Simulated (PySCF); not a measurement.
**C2N2 (bisisocyanide) at 6 levels**

Wanted: a comparison of 6 runs (CAM-B3LYP/cc-pVTZ, M06-2X/cc-pVTZ, SVWN5/cc-pVTZ, TPSS/cc-pVTZ, wB97M-V/cc-pVTZ, wB97X/cc-pVTZ) of C2N2 (bisisocyanide). Input form: a Python script.

The calculation is run with PySCF 2.14.0.

1 further run of the same task is left out (set aside as unsound or not needed). Runs told in other sessions of the task aren't counted.

### Step 1. The structure to begin with

The species is C2N2 (4 atoms), meant as a singlet with charge 0. SMILES: `[C-]#[N+][N+]#[C-]`. The coordinates come from a GFN2-xTB relaxation.

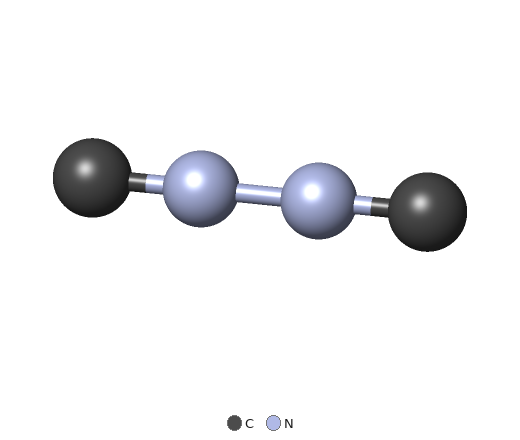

Viewed from a chosen angle; carbon dark grey, nitrogen light blue.

### Step 2. The energy at CAM-B3LYP/cc-pVTZ (run 1)

The input, input.py:

```python
from pyscf import gto, dft

mol = gto.M(
    atom='''
C     -1.152336     3.163572     0.499738
N     -0.405082     1.112349     0.175593
N      0.404704    -1.112482    -0.175745
C      1.152695    -3.163458    -0.499587
''',
    max_memory=1860,
    basis='cc-pvtz',
    unit='bohr',
    verbose=3,
)

calc0 = dft.RKS(mol)
calc0.xc = 'cam-b3lyp'
calc0.conv_tol = 1e-10
calc0.grids.level = 5
calc0.kernel()
if not calc0.converged:
    calc0 = calc0.newton().run(calc0.mo_coeff, calc0.mo_occ)

energy = calc0.e_tot
print('E(%s) = %.9f' % ('CAM-B3LYP', energy))
```

Started as:

```
$ OMP_NUM_THREADS=1 python input.py
```

Standard output:

```text
converged SCF energy = -185.521611170256
E(CAM-B3LYP) = -185.521611170
```

Run time: 23 s. Hardware: 1 thread of Arm Neoverse V2, shared host; peak memory 0.64 GiB.

### Step 3. A single-point energy at M06-2X/cc-pVTZ (run 2)

The input, run.py:

```python
from pyscf import gto, dft

mol = gto.M(
    atom=[
    ('C', (-0.609790, 1.674090, 0.264450)),
    ('N', (-0.214360, 0.588630, 0.092920)),
    ('N', (0.214160, -0.588700, -0.093000)),
    ('C', (0.609980, -1.674030, -0.264370)),
],
    basis='cc-pvtz',
    max_memory=1860,
    spin=0,
    charge=0,
    verbose=4,
)

mf = dft.RKS(mol)
mf.xc = 'm06-2x'
mf.grids.level = 5
mf.conv_tol = 1e-10
mf.kernel()
if not mf.converged:
    mf = mf.newton().run(mf.mo_coeff, mf.mo_occ)

e_final = mf.e_tot
print('E = %.10f Eh' % e_final)
```

Started as:

```
$ OMP_NUM_THREADS=1 python run.py
```

Standard output:

```text
PySCF version 2.14.0

[... 71 lines left out ...]
converged SCF energy = -185.547669048017
E = -185.5476690480 Eh
```

Run time: 31 s. Hardware: 1 thread of Arm Neoverse V2, shared host; peak memory 0.7 GiB.

Runs 3 to 5 aren't shown in full; the table further down has their settings and results.

### Step 4. The energy at wB97X/cc-pVTZ (run 6)

The input, job.py:

```python
from pyscf import gto, dft

mol = gto.Mole()
mol.atom = 'C -0.609790 1.674090 0.264450; N -0.214360 0.588630 0.092920; N 0.214160 -0.588700 -0.093000; C 0.609980 -1.674030 -0.264370'
mol.basis = 'cc-pvtz'
mol.charge = 0
mol.max_memory = 1860
mol.verbose = 3
mol.spin = 0
mol.build()

ks = dft.RKS(mol)
ks.xc = 'wb97x'
ks.conv_tol = 1e-10
ks.grids.level = 5
ks.kernel()
if not ks.converged:
    ks = ks.newton().run(ks.mo_coeff, ks.mo_occ)

etot = ks.e_tot
print('E(%s) = %.9f' % ('WB97X', etot))
```

Started as:

```
$ OMP_NUM_THREADS=1 python job.py
```

Standard output:

```text
converged SCF energy = -185.551968270614
E(WB97X) = -185.551968271
```

It took 23 s on 1 thread of Arm Neoverse V2, shared host; peak memory 0.64 GiB.

### Step 5. Overview of the runs

```csv
run,level,nlc grid,energy (Eh),dipole moment (D),HOMO energy (eV),LUMO energy (eV),wall time
1,CAM-B3LYP/cc-pVTZ,–,-185.521611,0.00,-11.58,-0.64,23 s
2,M06-2X/cc-pVTZ,–,-185.547669,0.00,-11.52,-0.77,31 s
3,SVWN5/cc-pVTZ,–,-184.043219,0.00,-8.42,-3.20,10 s
4,TPSS/cc-pVTZ,–,-185.641078,0.00,-8.61,-2.76,33 s
5,wB97M-V/cc-pVTZ,1,-185.563473,0.00,-12.50,0.49,53 s
6,wB97X/cc-pVTZ,–,-185.551968,0.00,-12.67,0.46,23 s
```

### Step 6. Summary of results

| quantity | value |
| --- | --- |
| run 6: total energy | -185.55197 Eh |
| run 6: dipole moment | 0.00 D |
| run 6: HOMO energy | -12.67 eV |
| run 6: LUMO energy | 0.46 eV |
| run 6: HOMO–LUMO gap | 13.13 eV |

In words: The HOMO–LUMO gap runs from 5.22 eV (SVWN5/cc-pVTZ) to 13.13 eV (wB97X/cc-pVTZ). Totals of different functionals can't be ranked against each other. All runs together took 2.9 min, the longest 53 s.
